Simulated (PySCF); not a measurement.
## Electronic structure of C3H10O5Si2 in real space

The calculation's input:

```
{"job": {"kind": "nmr", "xc": "PBE0", "basis": "pcSseg-1"}, "charge": 0, "multiplicity": 1}
C      3.902457    -0.112390     0.162924
O      2.638526    -0.148142     0.758236
Si     1.193505    -0.469132     0.118332
O      1.049421     0.585800    -1.136354
C     -0.008698     0.750347    -1.975321
O     -1.160557     1.228775    -1.299959
C     -1.815587     0.311618    -0.592482
O     -1.542191    -0.858800    -0.575167
O     -2.804189     0.838763     0.069295
Si    -3.729257    -0.155218     1.047980
H      4.223590    -1.120147    -0.111013
H      3.893523     0.512329    -0.731804
H      4.603066     0.302551     0.888746
H      0.381411    -0.135434     1.274847
H      1.079907    -1.824600    -0.411320
H      0.233779     1.528194    -2.706969
H     -0.266496    -0.193963    -2.477950
H     -4.622103     0.881778     1.544556
H     -4.386222    -1.151772     0.210057
H     -2.869033    -0.759879     2.056306
```

Launched as:

```sh
OMP_NUM_THREADS=1 python probes_run.py task.json out
```

Geometry: GFN2-xTB.

Level of theory: PBE0/pcSseg-1, SCF density, gas phase, non-relativistic in PySCF.

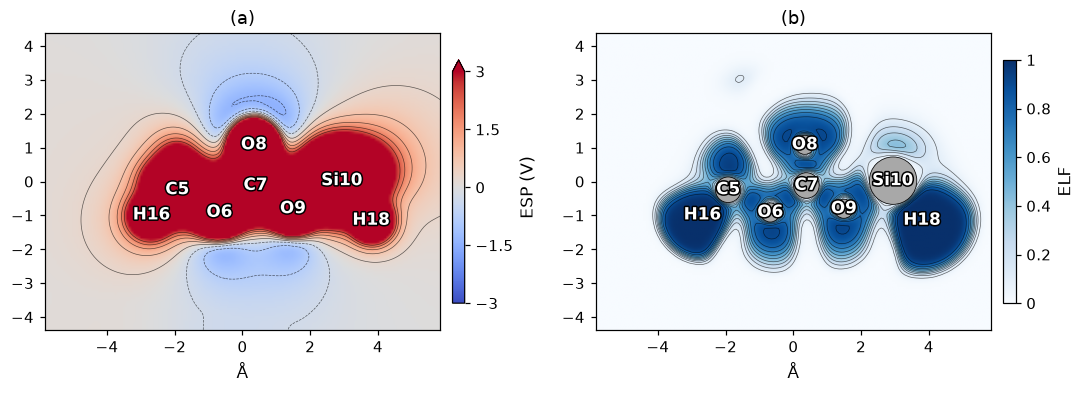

Figure 1. (a) molecular electrostatic potential; (b) ELF on the plane of atoms O9, Si10 and H18. Grey discs cover the atomic cores in the ELF map.

Read the bonding off the picture.

Answer. The plane passes through C, O, Si and H nuclei.
C–O (1.20 Å): the ELF peaks at about 0.85 between the atoms (a short, multiple covalent bond).
C–H (1.10 Å): the ELF climbs to about 1 towards the hydrogen, as it does in any bond to H; an ordinary covalent bond to hydrogen.
C–O (1.30 Å): the ELF peaks at about 0.90 between the atoms, as expected for a polar covalent bond.
C–O (1.33 Å): the ELF peaks at about 0.90 between the atoms, as expected for a shared but strongly polarised pair.
Si–O (1.67 Å): the ELF peaks at about 0.90 between the atoms: a shared but strongly polarised pair.
The ELF also peaks beside O6, O9 and O8, away from the bonds: lone-pair regions.
In this plane, outside the dense part of the molecule, the potential is most negative (−1.5 V) near O8.

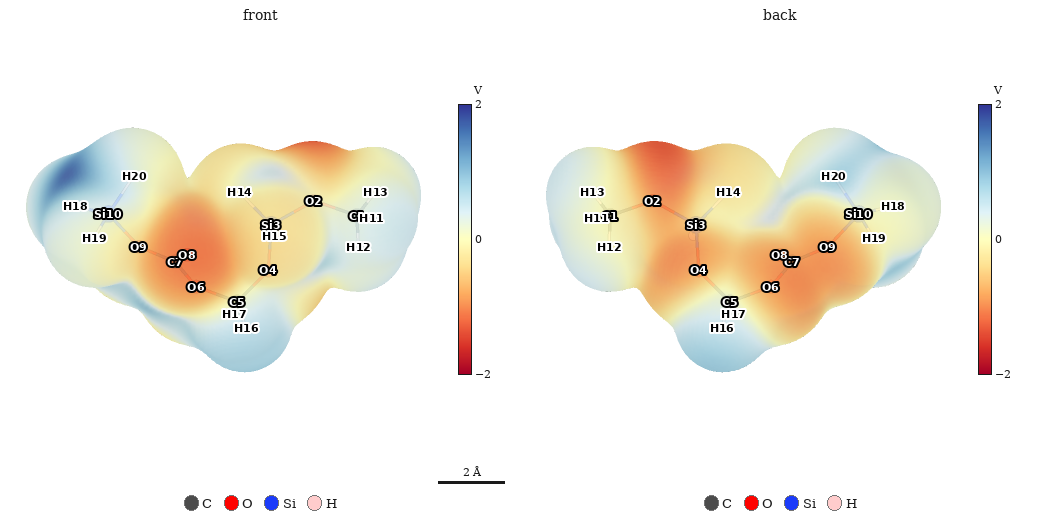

Figure 2. The molecular electrostatic potential painted on the density surface at 0.001 e/bohr³, seen from the front and from behind; the colour scale runs from red (negative) to blue (positive).

Describe the electrostatic potential map.

Answer. The most negative region (about −1.3 V, or −30 kcal/mol for a unit charge) lies over O2, the most positive (about +1.5 V, or +35 kcal/mol for a unit charge) over Si10. O2 is a likely acceptor of a hydrogen bond.

Time and hardware: the PBE0/pcSseg-1 NMR shielding run behind this (20 atoms in its input) took 2.8 min (wall time) on one thread of Intel Xeon at 2.5 GHz, with a peak memory of 1.1 GiB. The host was shared with other jobs.
